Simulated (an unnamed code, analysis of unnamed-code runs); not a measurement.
# H3 (N-V-N) centre in diamond: zero-phonon line against experiment, part 2 of 3

Subject: H3 (N-V-N) centre in diamond. Wanted: its zero-phonon line, in one set-up (r2SCAN, 216-site cell, r2SCAN lattice, 500 eV, k: the zone centre alone). The model is a cell of 216 host atoms with 1 site emptied, N put on another atom's site and N put on another atom's site. The excitation energy is a difference of total energies with one electron moved up within one spin channel. A meta-GGA costs about twice a GGA and mends lattice constants and part of the gap.

unnamed code; r2SCAN, 216-site cell, r2SCAN lattice, 500 eV, k: the zone centre alone.

So far: The starting structure; Relaxation, charge 0.

## 3. Ground state

Both spins' levels are needed to pick the two between which the electron moves, so the ground state is solved with empty bands.

This step: plane-wave PAW DFT, r2SCAN; single point of a defect supercell.

ground/input.yaml reads:

```yaml
crystal:
  lattice:
    - [10.68081151, 0.0, 0.0]
    - [0.0, 10.68081151, 0.0]
    - [0.0, 0.0, 10.68081151]
  atoms:
    - { symbol: C, position: [-0.000145434, 0.000244389, 0.166599152] }
    - { symbol: C, position: [-0.000142936, 0.166661231, 0.000184038] }
    - { symbol: C, position: [0.166595817, -4.72e-07, -6.287e-05] }
    - { symbol: C, position: [0.166798895, 0.167114105, 0.167053833] }
    - { symbol: C, position: [0.083361523, 0.083715981, 0.250071893] }
    - { symbol: C, position: [0.083365606, 0.250132667, 0.083654828] }
    - { symbol: C, position: [0.249976085, 0.083638529, 0.083576672] }
    - { symbol: C, position: [0.250421945, 0.250872058, 0.250810209] }
    - { symbol: C, position: [-0.000214158, -1.174e-06, 0.499936634] }
    - { symbol: C, position: [0.000100671, 0.166945473, 0.333393244] }
    - { symbol: C, position: [0.16667202, 0.000553327, 0.333234151] }
    - { symbol: C, position: [0.166141671, 0.166203866, 0.500359466] }
    - { symbol: C, position: [0.083090324, 0.082826821, 0.583421083] }
    - { symbol: C, position: [0.083673818, 0.250262976, 0.417000875] }
    - { symbol: C, position: [0.250097196, 0.083785752, 0.416978442] }
    - { symbol: C, position: [0.248481779, 0.248846306, 0.583975275] }
    - { symbol: C, position: [-0.000144641, -0.000246644, 0.833274712] }
    - { symbol: C, position: [-0.000129839, 0.166181593, 0.666895245] }
    - { symbol: C, position: [0.166673159, -0.000554607, 0.666642181] }
    - { symbol: C, position: [0.166512842, 0.166288474, 0.833647408] }
    - { symbol: C, position: [0.083179813, 0.08317053, 0.91676632] }
    - { symbol: C, position: [0.082886042, 0.249486183, 0.750451157] }
    - { symbol: C, position: [0.249789551, 0.082666215, 0.750174654] }
    - { symbol: C, position: [0.249790606, 0.249762593, 0.917269937] }
    - { symbol: C, position: [0.000103074, 0.333454548, 0.166884813] }
    - { symbol: C, position: [-0.000213639, 0.499999074, -6.2399e-05] }
    - { symbol: C, position: [0.166673565, 0.333296943, 0.000491249] }
    - { symbol: C, position: [0.1661454, 0.500420123, 0.166140758] }
    - { symbol: C, position: [0.083676559, 0.417061471, 0.250198791] }
    - { symbol: C, position: [0.083087137, 0.583482077, 0.082763602] }
[... 77 lines left out ...]
    - { symbol: "N", position: [0.409141966, 0.409146521, 0.590792653] }
    - { symbol: "N", position: [0.409152793, 0.590843878, 0.409084748] }
[... 98 lines left out ...]
    - { symbol: C, position: [0.666629636, 0.665908042, 0.832465396] }
    - { symbol: C, position: [0.666631413, 0.832529971, 0.665846365] }
    - { symbol: C, position: [0.833607614, 0.666427872, 0.666365703] }
    - { symbol: C, position: [0.833167483, 0.833100188, 0.83304082] }
    - { symbol: C, position: [0.749791398, 0.749822803, 0.916271751] }
    - { symbol: C, position: [0.749794814, 0.91633367, 0.74976065] }
    - { symbol: C, position: [0.916825307, 0.749855381, 0.749790977] }
    - { symbol: C, position: [0.916509089, 0.916569446, 0.916502803] }
basis:
  ecutwfc: 500
  xc_grid: 2
hamiltonian:
  xc: r2scan
kpoints:
  mp_grid: { grid: [1, 1, 1] }
magnetization:
  spin_polarized: true
  initial_magnetization: 0
  spin_locking: { lock_magnetization: hard }
scf:
  occupations: { method: fermi_dirac, width: 0.01 }
  max_iter: 120
  n_extra_bands: 20
  lower_state_search: "off"
output:
  forces: true
  eigenvalues: true
  eigenstates: { localisation: true }
checkpoint:
  read: "../relax.run"
  write: "../ground.run"
  compress: false
  write_wavefunctions: true
  write_every: 100000
```

Command:

```
dft run input.yaml --threads 32 --pin off --max-ram 84787MiB --backend cuda --events-out ev --progress --plain --runs-dir out --max-vram 78GiB
```

Numbers of over 12 decimals in the logs are rounded to 6 here.

The log of the run:

```text
[...]
Warning: the atoms were moved onto the symmetric positions of the space group found under crystal.symmetry.tolerance 1.0e-5 (fractional; [...]
Warning: checkpoint.read: the run can stay near the saved state's solution: 175 site(s) moved relative to the saved geometry (max |Δs| = 7.437e-6 fractional); [...]
[...]
device memory: the entry about to start is reckoned to put 8.0 GiB on a device that reports 168.2 GiB free (of which the cap on the GPU budget leaves the run 78.0 GiB)
GPU FFT provider: cuFFT
GPU libraries: cuBLAS 13.8.1, cuFFT 12.4.0, cuSOLVER 12.3.2
GPU matrix products: emulated (plane waves: as basis.precision tells), large ones in fixed point in workspaces of 1.00 GiB
Crystal: 215 atoms, lattice volume = 1218.464 Å³
Basis set: ecut = 500 eV, 31103 PW (Γ), exchange–correlation on 160×160×160 points (8 copies of the dense FFT grid, shifted against one another)
Bands: 451, of which v1, the nominal top of the filled ones, is band 431 counted from 1 (430 counted from 0)
Symmetry: 4 space group operations
[...]
k-points: 1
[...]
GPU buffer pool allocated for 512000 grid points (all kernels)
GPU transforms: local potential and band sums: pruned to the plane-wave sphere, on 80×80×80
[...]
SCF iter   3: F=-54343.708420 eV  HF=-54343.708420 eV  |Δ(HF+E_count)|=   1.09e-8  Δρ=1.80e-7 (↑1.80e-7 ↓1.80e-7)  dr2=9.38e-10  dr2_τ=8.86e-11  dr2_m=0.00e0  M=0.000 μB ∫|m|=0.000 μB  Hψ=1338
SCF 1 converged in 3 iterations: F = -54343.708420 eV  dr2 = 9.38e-10
[...]
SCF converged after 3 iterations
Magnetization: 0.0000 μB (431.0000 up, 431.0000 down)
Absolute magnetization: 0.0000 μB (∫|ρ↑−ρ↓|)
[...]
Per-site moments (μB) at R_I (Å): [(0.0, 0.635322), (0.0, 0.635322), (0.0, 0.635306), [... 12 left out ...]
Free energy (F): -54343.708420 eV
[...]
Internal energy: -54343.708420 eV  (E = F + TS)
E sigma→0 (E₀):  -54343.708420 eV
Fermi energy:    14.666071 (↑ 14.666071, ↓ 14.666071) eV
[...]
--- Forces (eV/Å), atoms counted from 1 ---
  atom   1  C      0.00031417    -0.00053894    -0.00021676
  atom   2  C      0.00031417    -0.00021676    -0.00053894
  [... 4 atoms left out ...]
  [... 209 more lines of this table ...]
  max |Σ_I F_I| component: 3.23e-3 eV/Å
--- Band table (eV) ---
[...]
```

Run time: 2.5 s. Hardware: 1 × NVIDIA GB200 with 32 threads of Arm Neoverse V2, shared host; peak memory 1.4 GiB; 14 s of CPU time.

This step gave:

- free energy: -54343.7084 eV
- spin contamination: 0

From eigenstates.tsv, first k-point; energies on the run's zero. The participation number counts the atoms that a state is spread over, of 215; bands count from 0.

```csv
spin,band,energy (eV),occupation,participation,largest share on,share
down,425,11.830,1.00,144.0,C180,0.01
down,426,12.761,1.00,23.3,N108,0.14
down,427,13.040,1.00,130.0,C110,0.04
down,428,13.126,1.00,197.4,C110,0.01
down,429,13.517,1.00,31.0,N108,0.12
down,430,13.993,1.00,15.4,C110,0.15
down,431,15.339,0.00,5.7,C110,0.29
down,432,17.652,0.00,199.6,C105,0.01
down,433,17.671,0.00,199.0,C35,0.01
down,434,17.680,0.00,202.5,C1,0.01
down,435,17.722,0.00,200.5,C75,0.01
up,425,11.830,1.00,144.0,C180,0.01
up,426,12.761,1.00,23.3,N108,0.14
up,427,13.040,1.00,130.0,C110,0.04
up,428,13.126,1.00,197.4,C110,0.01
up,429,13.517,1.00,31.0,N108,0.12
up,430,13.993,1.00,15.4,C110,0.15
up,431,15.339,0.00,5.7,C110,0.29
up,432,17.652,0.00,199.6,C105,0.01
up,433,17.671,0.00,199.0,C35,0.01
up,434,17.680,0.00,202.5,C1,0.01
up,435,17.722,0.00,200.5,C75,0.01
```

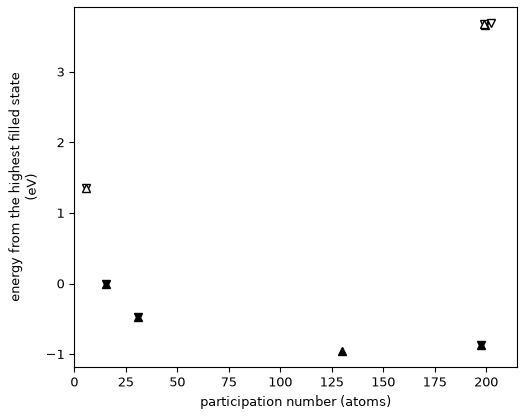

States next to the filling edge at the first k-point: energy against spread. Filled marks are occupied, open marks empty; triangles up and down are the spins.

Under r2SCAN at the zone centre alone, the highest filled state is spread over 15 of 215 atoms, and the lowest empty one, 1.35 eV above it, is spread over 6 of 215 atoms.

## 4. Excited state at the ground state's structure

One electron is moved to the upper level and held there by its overlap; at the ground state's structure the energy difference is the vertical absorption.

This step: plane-wave PAW DFT, r2SCAN; single point of a defect supercell.

excited/input.yaml, as its differences from ground/input.yaml of step 3:

```diff
@@ -60,4 +60,9 @@
 scf:
-  occupations: { method: fermi_dirac, width: 0.01 }
-  max_iter: 120
+  occupations:
+    method: fermi_dirac
+    width: 0.01
+    excite:
+      from: { channel: up, k: 0, band: v1, track: overlap }
+      to: { channel: up, k: 0, band: c1, track: overlap }
+  max_iter: 150
   n_extra_bands: 20
@@ -66,7 +71,5 @@
   forces: true
-  eigenvalues: true
-  eigenstates: { localisation: true }
 checkpoint:
-  read: "../relax.run"
-  write: "../ground.run"
+  read: "../ground.run"
+  write: "../excited.run"
   compress: false
```

The log of the run:

```text
[...]
GPU FFT provider: cuFFT
GPU libraries: cuBLAS 13.8.1, cuFFT 12.4.0, cuSOLVER 12.3.2
[...]
Crystal: 215 atoms, lattice volume = 1218.464 Å³
Basis set: ecut = 500 eV, 31103 PW (Γ), exchange–correlation on 160×160×160 points (8 copies of the dense FFT grid, shifted against one another)
Bands: 451, of which v1, the nominal top of the filled ones, is band 431 counted from 1 (430 counted from 0)
Symmetry: 4 space group operations
[...]
k-points: 1
Excitation: hole v1 ↑ at k 0, (0, 0, 0); particle c1 ↑ at k 0, (0, 0, 0); 1.000000e0 electrons a cell; the bands as a deck names them, k counted from 0 among the points solved; in brackets its point in fractional reciprocal coordinates
[...]
GPU buffer pool allocated for 512000 grid points (all kernels)
[...]
the last check of whether an eigenvalue changes by more than its tolerance under the output density was not made (delta_scf_excitation)
Magnetization: 0.0000 μB (431.0000 up, 431.0000 down)
Absolute magnetization: 1.2707 μB (∫|ρ↑−ρ↓|, with the PAW one-centre terms)
[...]
Per-site moments (μB) at R_I (Å): [(-0.000417641, 0.635322), (-0.000417641, 0.635322), (-0.0002454, 0.635306), [... 6 left out ...]
Free energy (F): -54342.435382 eV
[...]
Internal energy: -54342.435382 eV  (E = F + TS)
E sigma→0 (E₀):  -54342.435382 eV
Fermi energy:    15.208152 (↑ 15.557392, ↓ 15.208152) eV  (of the remaining states, beside the excitation)
[...]
--- Forces (eV/Å), atoms counted from 1 ---
  atom   1  C      0.00604709    -0.00028478     0.00760083
  atom   2  C      0.00604709     0.00760083    -0.00028478
  [... 4 atoms left out ...]
  [... 209 more lines of this table ...]
  max |Σ_I F_I| component: 2.17e-4 eV/Å
--- Band table (eV) ---
[...]
[key lines of the parts left out:]
Converged-ψ floor refinement (derivative, response, wavefunction or occupation consumer): ⟨swp⟩=1.0  Hψ=1804  notcnv=0
SCF converged after 11 iterations
```

The job ended after 2.5 s (1 × NVIDIA GB200 with 32 threads; peak memory 1.7 GiB; 6.5 s of CPU time).

This step gave:

| Property | Result |
| --- | --- |
| free energy | -54342.4354 eV |
| integral of the absolute spin density | 1.271 μB |
| spin contamination | 1.003 |

## 5. Triplet at the ground state's structure

The moved electron gives a determinant that is half singlet and half triplet; the triplet's energy lets the singlet be extracted.

This step: plane-wave PAW DFT, r2SCAN; single point of a defect supercell.

triplet/input.yaml, as its differences from excited/input.yaml of step 4:

```diff
@@ -57,12 +57,7 @@
   spin_polarized: true
-  initial_magnetization: 0
+  initial_magnetization: 2
   spin_locking: { lock_magnetization: hard }
 scf:
-  occupations:
-    method: fermi_dirac
-    width: 0.01
-    excite:
-      from: { channel: up, k: 0, band: v1, track: overlap }
-      to: { channel: up, k: 0, band: c1, track: overlap }
-  max_iter: 150
+  occupations: { method: fermi_dirac, width: 0.01 }
+  max_iter: 120
   n_extra_bands: 20
@@ -73,5 +68 @@
   read: "../ground.run"
-  write: "../excited.run"
-  compress: false
-  write_wavefunctions: true
-  write_every: 100000
```

The log of the run:

```text
[...]
Warning: the band count 452 (scf.n_extra_bands) hosts the net moment |M| = 2.0000 μB (N_el = 862) but caps the reachable moment at 2·n_bands − N_el = 42.0000 μB, below the 647 bands that the automatic rule leaves for it — a moment growing past the seed, or [...]
Warning: This run holds its total moment fixed (magnetization.spin_locking.lock_magnetization: hard) and mixes its density by anderson or broyden (scf.mixing.algorithm, typed or taken by auto). [...]
Warning: checkpoint.read: spin seed differs: saved <digest>, current <digest>; [...]
[...]
GPU FFT provider: cuFFT
GPU libraries: cuBLAS 13.8.1, cuFFT 12.4.0, cuSOLVER 12.3.2
[...]
Crystal: 215 atoms, lattice volume = 1218.464 Å³
Basis set: ecut = 500 eV, 31103 PW (Γ), exchange–correlation on 160×160×160 points (8 copies of the dense FFT grid, shifted against one another)
[...]
SCF 1 converged in 13 iterations: F = -54343.347836 eV  dr2 = 2.18e-8
[...]
this state was not tested for a lower state beside it, because the mixer in use, unlike msr1, does not test its closes by its own steps (another_mixer; see scf.mixing.algorithm and scf.lower_state_search)
SCF converged after 13 iterations
Magnetization: 2.0000 μB (432.0000 up, 430.0000 down)
Absolute magnetization: 2.3817 μB (∫|ρ↑−ρ↓|, with the PAW one-centre terms)
[...]
Per-site moments (μB) at R_I (Å): [(3.9591753436672854e-5, 0.635322), (3.959175343669311e-5, 0.635322), (4.045845471066723e-5, 0.635306), [... 6 left out ...]
Free energy (F): -54343.347836 eV
[...]
Internal energy: -54343.347836 eV  (E = F + TS)
E sigma→0 (E₀):  -54343.347836 eV
Fermi energy:    14.737169 (↑ 15.987193, ↓ 14.305739) eV
[...]
--- Forces (eV/Å), atoms counted from 1 ---
  atom   1  C      0.00817243    -0.00212538     0.00035142
  atom   2  C      0.00817243     0.00035142    -0.00212538
  [... 4 atoms left out ...]
  [... 209 more lines of this table ...]
  max |Σ_I F_I| component: 4.61e-3 eV/Å
```

Run time: 2.4 s. Hardware: 1 × NVIDIA GB200 with 32 threads; peak memory 1.5 GiB.

Numbers from this step:

```
free energy                           : -54343.3478 eV
total moment                          : 2 μB
integral of the absolute spin density : 2.382 μB
spin contamination                    : 0.01286
```

For the integral of the absolute spin density, step 4 gave 1.27 μB; this run, with moment held 2 μB, gives 2.38 μB (+87 %).

## 6. Relaxation in the excited state

The zero-phonon line joins two minima, so the atoms are relaxed with the electron held in the upper level.

This step: plane-wave PAW DFT, r2SCAN; Delta-SCF with one electron moved between two levels, relaxation of all atoms.

excited_relax/input.yaml, as its differences from triplet/input.yaml of step 5:

```diff
@@ -57,7 +57,12 @@
   spin_polarized: true
-  initial_magnetization: 2
+  initial_magnetization: 0
   spin_locking: { lock_magnetization: hard }
 scf:
-  occupations: { method: fermi_dirac, width: 0.01 }
-  max_iter: 120
+  occupations:
+    method: fermi_dirac
+    width: 0.01
+    excite:
+      from: { channel: up, k: 0, band: v1, track: overlap }
+      to: { channel: up, k: 0, band: c1, track: overlap }
+  max_iter: 150
   n_extra_bands: 20
@@ -68 +73,9 @@
   read: "../ground.run"
+  write: "../excited_relax.run"
+  compress: false
+  write_wavefunctions: true
+  write_every: 100000
+relax:
+  f_tol: 0.02
+  max_steps: 50
+  escape_saddle: false
```

The log of the run:

```text
[...]
Crystal: 215 atoms, lattice volume = 1218.464 Å³
Basis set: ecut = 500 eV, 31103 PW (Γ), exchange–correlation on 160×160×160 points (8 copies of the dense FFT grid, shifted against one another)
Bands: 451, of which v1, the nominal top of the filled ones, is band 431 counted from 1 (430 counted from 0)
Symmetry: 4 space group operations
[...]
k-points: 1
[...]
SCF iter   4: F=—  HF=-54342.396048 eV  |Δ(HF+E_count)|=   3.44e-2  Δρ=1.86e-3 (↑1.86e-3 ↓1.27e-3)  dr2=3.12e-2  dr2_τ=2.66e-3  dr2_m=1.86e-2  M=0.000 μB ∫|m|=1.073 μB  Hψ=1893
[...]
SCF iter  11: F=-54342.435382 eV  HF=-54342.435382 eV  |Δ(HF+E_count)|=   1.53e-8  Δρ=3.29e-7 (↑2.18e-7 ↓3.29e-7)  dr2=8.49e-10  dr2_τ=9.91e-11  dr2_m=6.36e-10  M=0.000 μB ∫|m|=1.266 μB  Hψ=2802
[...]
Magnetization: 0.0000 μB (431.0000 up, 431.0000 down)
Absolute magnetization: 1.0441 μB (∫|ρ↑−ρ↓|, with the PAW one-centre terms)
[...]
Per-site moments (μB) at R_I (Å): [(-0.000224913, 0.635654), (-0.000224913, 0.635654), (-0.000108499, 0.635602), [... 6 left out ...]
Free energy (F): -54342.753760 eV
[...]
Internal energy: -54342.753760 eV  (E = F + TS)
E sigma→0 (E₀):  -54342.753760 eV
[...]
--- Forces (eV/Å), atoms counted from 1 ---
  atom   1  C      0.00366991     0.00014443     0.00001195
  atom   2  C      0.00366991     0.00001195     0.00014443
  [... 4 atoms left out ...]
  [... 209 more lines of this table ...]
  max |Σ_I F_I| component: 6.33e-4 eV/Å
--- Band table (eV) ---
[...]
--- Relaxed structure (5 steps of the walk, 5 accepted, 0 SCFs on fresh bases) ---
  F+E_penalty+E_count = -54342.75376039 eV   max|allowed force component| = 1.667e-2 eV/Å
  atoms:
    - { symbol: C, position: [-0.000140, 0.000103, 0.166638] }
    - { symbol: C, position: [-0.000140, 0.166701, 3.993307650096757e-5] }
    [... 4 atoms left out ...]
  [... 209 more lines of this table ...]
[key lines of the parts left out:]
SCF converged after 6 iterations
```

Wall time 7.3 s (1 × NVIDIA GB200 with 32 threads); peak memory 1.7 GiB.

(Part 2 of 3 ends here.)

[Logs are printed without paths, hosts, clocks, repeated set-up lines and the standing remarks that a program may print on its own settings, such as how far it seeks lower states.]

[Hosts, paths, dates, database ids (printed as entryN), source tags and the programs' standing remarks are cut or masked in the printed files.]

[For some hosts the program warned that the k-mesh of the response run may be too coarse for force constants and the static dielectric constant; such warnings are not shown here.]
